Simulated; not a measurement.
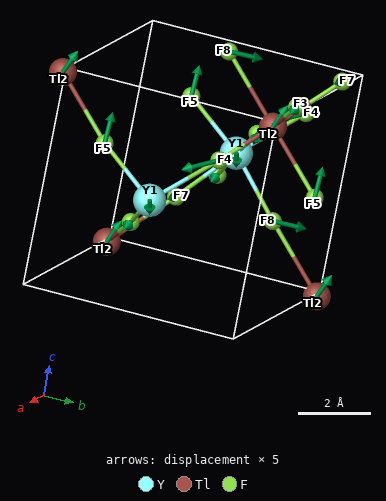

A relaxation of a crystal of YTlF6 (a generated structure, set up in P1) (coarse preliminary run). The starting structure is drawn; green arrows show the displacements (the part carried along by the change of the cell is left out), 5 times their true length.

Style: ball-and-stick. Shown: the cell of the calculation, reduced to other axes, slightly off an axis. Lengths and directions refer to the drawn axes.

Level of theory: DFT PBE, scalar-relativistic, plane waves, PAW.

The input:
```yaml
crystal:
  lattice:
    - [-0.1341374971, 4.440108313, 4.4997014724]
    - [4.355905101, -0.0196088669, 4.3851728422]
    - [4.3430669153, 4.3127414971, -0.0067706812]
  atoms:
    - { symbol: "Y", position: [0.4812524172, 0.5036327405, 0.5142432051] }
    - { symbol: Tl, position: [0.0298093954, -0.0175970626, -0.0042683219] }
    - { symbol: F, position: [0.7592957848, 0.2523888485, 0.2372777034] }
    - { symbol: F, position: [0.237898053, 0.7698194286, 0.2104917112] }
    - { symbol: F, position: [0.2948316082, 0.2340725301, 0.7416823354] }
    - { symbol: F, position: [0.219956774, 0.7560881466, 0.7593493189] }
    - { symbol: F, position: [0.7391835655, 0.2714468525, 0.7526837246] }
    - { symbol: F, position: [0.7377724019, 0.7301485159, 0.2885403234] }
basis:
  ecutwfc: 420
kpoints:
  mp_grid: { grid: [4, 4, 4] }
hamiltonian:
  xc: pbe
scf:
  occupations: { method: gaussian, width: 0.1 }
  lower_state_search: "off"
output:
  forces: true
  stress: true
  eigenvalues: true
relax:
  adjacent_minimum: "off"
  f_tol: 0.025
  max_steps: 60
  cell: { stress_tol: 0.25 }
```

Run as
```bash
dft run input.yaml --threads 4 --pin off --max-ram 8192MiB --backend cpu --events-out ev --progress --plain --runs-dir out
```

> Atoms of which element are displaced furthest, and by how much?

Fluorine: up to 0.24 Å, against 0.16 Å for thallium.

> What happened in the run?

The energy falls by 171 meV per atom in 4 accepted moves (5 points after the start). The largest force component goes from 6.9 to 0.0019 eV/Å. The pressure goes from 2.22 to −0.13 GPa. At 1 point the geometry stayed and the basis and grid were re-selected for the new cell (energy shift of 1.2 meV per atom at most each time). The atom that moves furthest relative to the cell is F4 (0.24 Å roughly along [0 −2 −1]). By element the largest moves are F 0.24 Å, Tl 0.16 Å, Y 0.10 Å. The volume changes by −3.0 %, with a 6.121 → 6.158 Å (+0.6 %), b 6.169 → 6.168 Å (0.0 %), c 6.323 → 6.195 Å (−2.0 %), α 90.8° → 90.0°, β 118.6° → 119.8°, γ 119.6° → 120.0°. Some distances before and after: Tl2–F4 1.854 → 2.190 Å, Tl2–F8 2.432 → 2.191 Å, Y1–F4 2.400 → 2.183 Å, Tl2–F7 2.357 → 2.189 Å. Bond angles that change, for instance: F5–Y1–F8 169.8° → 180.0°, F3–Tl2–F6 169.9° → 180.0°, F3–Tl2–F7 79.9° → 89.5°. The space group (tolerance 0.01 Å) goes from P1 (No. 1) to P-1 (No. 2).

The PBE cell relaxation behind this (8 atoms in its input) took 30 s (wall time) on 4 threads of Arm Neoverse V2, with a peak memory of 0.61 GiB. The host was shared with other jobs. The program was a development build.
